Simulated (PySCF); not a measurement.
Geometry relaxation, with input and output: AuHS

System: AuHS.
Method: O3LYP/LANL08, RKS, dispersion D3(0), core potentials lanl08 (PySCF 2.14.0).

The geometry: force field. Figures and captions count atoms from 1; the log counts them from 0 in places.

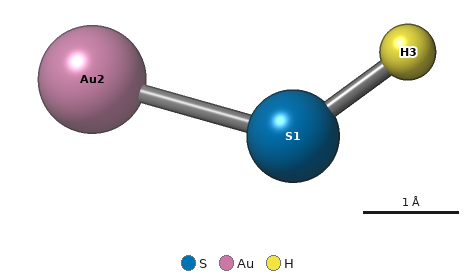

*The input geometry (ball-and-stick view, seen at a tilt; atoms are numbered from 1 in the order of the input). Sticks mark near contacts.*

Results in brief

```csv
quantity,value
outcome,converged
total energy,−146.321723 hartree
dispersion energy,−0.000919 hartree
basis functions,53
HOMO,−6.15 eV
LUMO,−3.81 eV
dipole moment,2.45 D
hardware,"1 thread of Arm Neoverse V1, 24 GiB of memory available, shared host"
wall time,18 s
peak memory,0.47 GiB
```

Input (run.py)
```python
from pyscf import gto, dft
from pyscf.geomopt.geometric_solver import kernel as optimise

molecule = gto.Mole()
molecule.atom = [
    ('S', (-0.330900, -0.470400, -0.240600)),
    ('Au', (1.635500, -0.178600, 0.878500)),
    ('H', (-1.315500, 0.584200, -0.651200)),
]
molecule.basis = {'default': 'lanl08', 'H': '6-311g**'}
molecule.ecp = {'S': 'lanl08', 'Au': 'lanl08'}
molecule.max_memory = 1860
molecule.spin = 0
molecule.verbose = 3
molecule.build()

calc0 = dft.RKS(molecule, xc='o3lyp')
calc0 = calc0.density_fit(auxbasis='def2-universal-jkfit')
calc0.disp = 'd3zero'
calc0.max_cycle = 100
converged, mol_eq = optimise(calc0, maxsteps=100)
print('converged:', converged)
print(mol_eq.tostring())

calc0.reset(mol_eq)
molecule = mol_eq
calc0.kernel()
if not calc0.converged:
    calc0 = calc0.newton().run(calc0.mo_coeff, calc0.mo_occ)
energy = calc0.e_tot
print('E = %.10f Eh' % energy)
```

Launch command:
```bash
OMP_NUM_THREADS=1 python run.py
```

Log
```
#|     Arguments passed to driver run_optimizer():      |#
customengine              <pyscf.geomopt.geometric_solver.PySCFEngine object>
maxiter                   100
----------------------------------------------------------
Custom engine selected.
Bonds will be generated from interatomic distances less than 1.20 times sum of covalent radii
9 internal coordinates being used (instead of 9 Cartesians)
Internal coordinate system (atoms numbered from 1):
Distance 1-2
Distance 1-3
Angle 2-1-3
Translation-X 1-3
Translation-Y 1-3
Translation-Z 1-3
Rotation-A 1-3
Rotation-B 1-3
Rotation-C 1-3
<class 'geometric.internal.Distance'> : 2
<class 'geometric.internal.Angle'> : 1
<class 'geometric.internal.TranslationX'> : 1
<class 'geometric.internal.TranslationY'> : 1
<class 'geometric.internal.TranslationZ'> : 1
<class 'geometric.internal.RotationA'> : 1
<class 'geometric.internal.RotationB'> : 1
<class 'geometric.internal.RotationC'> : 1
> ===== Optimization Info: ====
> Job type: Energy minimization
> Maximum number of optimization cycles: 100
> Initial / maximum trust radius (Angstrom): 0.100 / 0.300
> Convergence Criteria:
> Will converge when all 5 criteria are reached:
>  |Delta-E| < 1.00e-06
>  RMS-Grad  < 3.00e-04
>  Max-Grad  < 4.50e-04
>  RMS-Disp  < 1.20e-03
>  Max-Disp  < 1.80e-03
> === End Optimization Info ===

Geometry optimization cycle 1
Cartesian coordinates (Angstrom)
 Atom        New coordinates             dX        dY        dZ
   S  -0.330900  -0.470400  -0.240600    0.000000  0.000000  0.000000
  Au   1.635500  -0.178600   0.878500    0.000000  0.000000  0.000000
   H  -1.315500   0.584200  -0.651200    0.000000  0.000000  0.000000

WARN: Mole.unit (angstrom) is changed to Bohr

converged SCF energy = -146.297193996574
--------------- DFRKS_Scanner gradients ---------------
         x                y                z
0 S     0.0501020776    -0.0029105849     0.0272238187
1 Au    -0.0080518169    -0.0148590677    -0.0062960292
2 H    -0.0420481709     0.0177623762    -0.0209374964
----------------------------------------------
cycle 1: E = -146.297193997  dE = -146.297  norm(grad) = 0.0781474
Step    0 : Gradient = 4.512e-02/5.709e-02 (rms/max) Energy = -146.2971939966
Hessian Eigenvalues: 5.00000e-02 5.00000e-02 5.00000e-02 ... 1.53659e-01 1.60000e-01 1.68592e-01

Geometry optimization cycle 2
Cartesian coordinates (Angstrom)
 Atom        New coordinates             dX        dY        dZ
   S  -0.382552  -0.531290  -0.276618   -0.051652 -0.060890 -0.036018
  Au   1.579434  -0.125289   0.854336   -0.056066  0.053311 -0.024164
   H  -1.207797   0.591831  -0.590949    0.107703  0.007631  0.060251
converged SCF energy = -146.311455970047
--------------- DFRKS_Scanner gradients ---------------
         x                y                z
0 S     0.0293669295    -0.0008993470     0.0160585697
1 Au    -0.0033548549    -0.0107221154    -0.0031766398
2 H    -0.0260138919     0.0116036550    -0.0128763289
----------------------------------------------
cycle 2: E = -146.31145597  dE = -0.014262  norm(grad) = 0.0472713
Step    1 : Displace = 9.921e-02/1.236e-01 (rms/max) Trust = 1.000e-01 (=) Grad = 2.729e-02/3.348e-02 (rms/max) E (change) = -146.3114559700 (-1.426e-02) Quality = 1.118
Hessian Eigenvalues: 4.99999e-02 5.00000e-02 5.00000e-02 ... 9.97862e-02 1.54736e-01 1.79464e-01

Geometry optimization cycle 3
Cartesian coordinates (Angstrom)
 Atom        New coordinates             dX        dY        dZ
   S  -0.448852  -0.606434  -0.322572   -0.066300 -0.075144 -0.045954
  Au   1.491436  -0.053377   0.814579   -0.087998  0.071912 -0.039757
   H  -1.053424   0.595475  -0.505507    0.154373  0.003644  0.085442
converged SCF energy = -146.32069269395
--------------- DFRKS_Scanner gradients ---------------
         x                y                z
0 S     0.0059549028     0.0086746584     0.0043608823
1 Au    -0.0025840999    -0.0042091953    -0.0019487924
2 H    -0.0033620919    -0.0044624662    -0.0024066788
----------------------------------------------
cycle 3: E = -146.320692694  dE = -0.00923672  norm(grad) = 0.0139617
Step    2 : Displace = 1.388e-01/1.765e-01 (rms/max) Trust = 1.414e-01 (+) Grad = 8.061e-03/1.139e-02 (rms/max) E (change) = -146.3206926940 (-9.237e-03) Quality = 0.896
Hessian Eigenvalues: 5.00000e-02 5.00000e-02 5.00000e-02 ... 1.09768e-01 1.55971e-01 2.13340e-01

Geometry optimization cycle 4
Cartesian coordinates (Angstrom)
 Atom        New coordinates             dX        dY        dZ
   S  -0.480001  -0.654973  -0.345790   -0.031149 -0.048539 -0.023218
  Au   1.452515  -0.016232   0.797814   -0.038921  0.037145 -0.016765
   H  -0.983718   0.606692  -0.465761    0.069706  0.011218  0.039746
converged SCF energy = -146.32170650753
--------------- DFRKS_Scanner gradients ---------------
         x                y                z
0 S     0.0012857302    -0.0002130563     0.0006817229
1 Au    -0.0014938761    -0.0002224064    -0.0008706485
2 H     0.0002231315     0.0004495276     0.0001794445
----------------------------------------------
cycle 4: E = -146.321706508  dE = -0.00101381  norm(grad) = 0.00234232
Step    3 : Displace = 6.734e-02/8.168e-02 (rms/max) Trust = 2.000e-01 (+) Grad = 1.352e-03/1.743e-03 (rms/max) E (change) = -146.3217065075 (-1.014e-03) Quality = 0.952
Hessian Eigenvalues: 4.99993e-02 5.00000e-02 5.00000e-02 ... 1.11139e-01 1.60091e-01 2.13987e-01

Geometry optimization cycle 5
Cartesian coordinates (Angstrom)
 Atom        New coordinates             dX        dY        dZ
   S  -0.480827  -0.652574  -0.345846   -0.000826  0.002398 -0.000056
  Au   1.458104  -0.018648   0.801063    0.005589 -0.002415  0.003248
   H  -0.988936   0.606286  -0.468667   -0.005218 -0.000406 -0.002907
converged SCF energy = -146.321722321633
--------------- DFRKS_Scanner gradients ---------------
         x                y                z
0 S     0.0003240925     0.0000595668     0.0001863423
1 Au    -0.0003276284    -0.0000784595    -0.0002091400
2 H     0.0000181259     0.0000325882     0.0000145866
----------------------------------------------
cycle 5: E = -146.321722322  dE = -1.58141e-05  norm(grad) = 0.000549679
Step    4 : Displace = 5.450e-03/6.769e-03 (rms/max) Trust = 2.828e-01 (+) Grad = 3.174e-04/3.965e-04 (rms/max) E (change) = -146.3217223216 (-1.581e-05) Quality = 1.185
Hessian Eigenvalues: 4.98875e-02 5.00000e-02 5.00000e-02 ... 1.09013e-01 1.33376e-01 2.14091e-01

Geometry optimization cycle 6
Cartesian coordinates (Angstrom)
 Atom        New coordinates             dX        dY        dZ
   S  -0.481596  -0.652572  -0.346151   -0.000769  0.000002 -0.000305
  Au   1.458930  -0.019180   0.802021    0.000827 -0.000532  0.000958
   H  -0.989568   0.606279  -0.468999   -0.000632 -0.000007 -0.000331
converged SCF energy = -146.32172306238
--------------- DFRKS_Scanner gradients ---------------
         x                y                z
0 S     0.0000176107     0.0000095253     0.0000112984
1 Au    -0.0000000194     0.0000057093    -0.0000178736
2 H    -0.0000030769    -0.0000016308    -0.0000013511
----------------------------------------------
cycle 6: E = -146.321723062  dE = -7.40747e-07  norm(grad) = 2.99088e-05
```

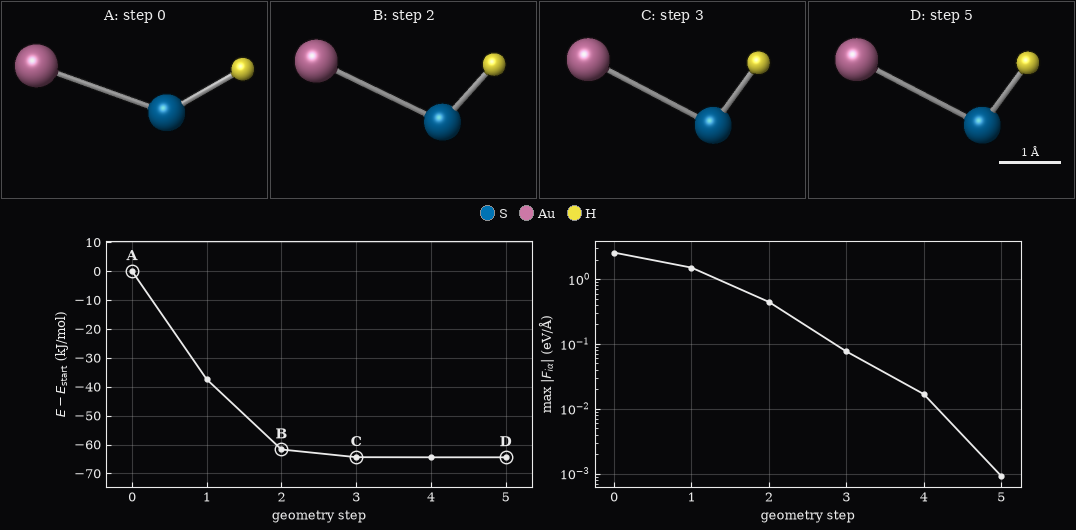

*Frames of the relaxation (ball-and-stick view, seen at a tilt) above the curves, on which the letters mark them (steps are counted from 0).*

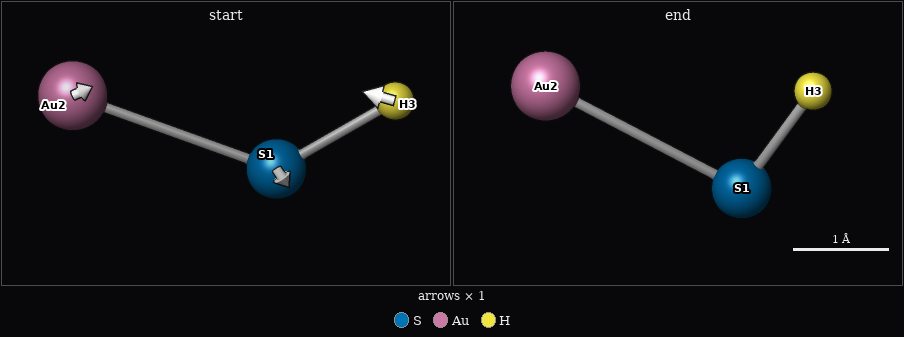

*Before (left) and after (right) the relaxation, at one scale (ball-and-stick view, seen at a tilt). The white arrows give the displacements, at true length.*

Over 5 geometry steps the energy falls by 64.4 kJ/mol. The largest force component goes from 2.6 to 0.00092 eV/Å. The largest move after the best rigid fit is that of H3, 0.37 Å. By element the largest moves are H 0.37 Å, S 0.26 Å, Au 0.25 Å. Distances before and after: S1–H3 1.500 → 1.363 Å, S1–Au2 2.281 → 2.342 Å. Among the angles that change: Au2–S1–H3 127.6° → 95.9°. (Atoms are counted from 1 in the order of the input.)

```
Step    5 : Displace = 9.229e-04/1.302e-03 (rms/max) Trust = 3.000e-01 (+) Grad = 1.727e-05/2.299e-05 (rms/max) E (change) = -146.3217230624 (-7.407e-07) Quality = 1.043
Hessian Eigenvalues: 4.98875e-02 5.00000e-02 5.00000e-02 ... 1.09013e-01 1.33376e-01 2.14091e-01
Converged! =D

converged: True
S          -0.48159584       -0.65257233       -0.34615051
Au          1.45893047       -0.01918005        0.80202066
H          -0.98956779        0.60627899       -0.46899875
converged SCF energy = -146.321723062481
E = -146.3217230625 Eh
```

Trajectory as extended XYZ (Å, eV, eV/Å), 6 frames, from step=0 to step=5
```
3
Properties=species:S:1:pos:R:3:forces:R:3 step=0 energy=-3980.94945
S    -0.3309   -0.4704   -0.2406   -2.5764   0.1497  -1.3999
Au    1.6355   -0.1786    0.8785    0.4140   0.7641   0.3238
H    -1.3155    0.5842   -0.6512    2.1622  -0.9134   1.0766
3
Properties=species:S:1:pos:R:3:forces:R:3 step=1 energy=-3981.33754
S    -0.3826   -0.5313   -0.2766   -1.5101   0.0462  -0.8258
Au    1.5794   -0.1253    0.8543    0.1725   0.5514   0.1633
H    -1.2078    0.5918   -0.5909    1.3377  -0.5967   0.6621
3
Properties=species:S:1:pos:R:3:forces:R:3 step=2 energy=-3981.58888
S    -0.4489   -0.6064   -0.3226   -0.3062  -0.4461  -0.2242
Au    1.4914   -0.0534    0.8146    0.1329   0.2164   0.1002
H    -1.0534    0.5955   -0.5055    0.1729   0.2295   0.1238
3
Properties=species:S:1:pos:R:3:forces:R:3 step=3 energy=-3981.61647
S    -0.4800   -0.6550   -0.3458   -0.0661   0.0110  -0.0351
Au    1.4525   -0.0162    0.7978    0.0768   0.0114   0.0448
H    -0.9837    0.6067   -0.4658   -0.0115  -0.0231  -0.0092
3
Properties=species:S:1:pos:R:3:forces:R:3 step=4 energy=-3981.61690
S    -0.4808   -0.6526   -0.3458   -0.0167  -0.0031  -0.0096
Au    1.4581   -0.0186    0.8011    0.0168   0.0040   0.0108
H    -0.9889    0.6063   -0.4687   -0.0009  -0.0017  -0.0008
3
Properties=species:S:1:pos:R:3:forces:R:3 step=5 energy=-3981.61692
S    -0.4816   -0.6526   -0.3462   -0.0009  -0.0005  -0.0006
Au    1.4589   -0.0192    0.8020    0.0000  -0.0003   0.0009
H    -0.9896    0.6063   -0.4690    0.0002   0.0001   0.0001
```

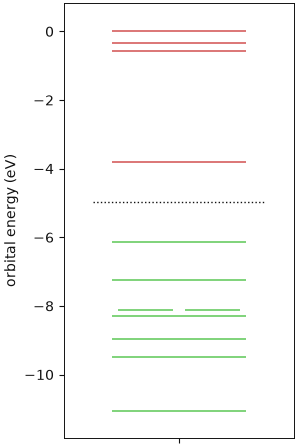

*Orbital energies near the frontier; the dotted line parts filled from empty levels, and levels within 0.02 eV of each other stand side by side.*

Highest filled −6.15 eV, lowest empty −3.81 eV, 2.34 eV apart.
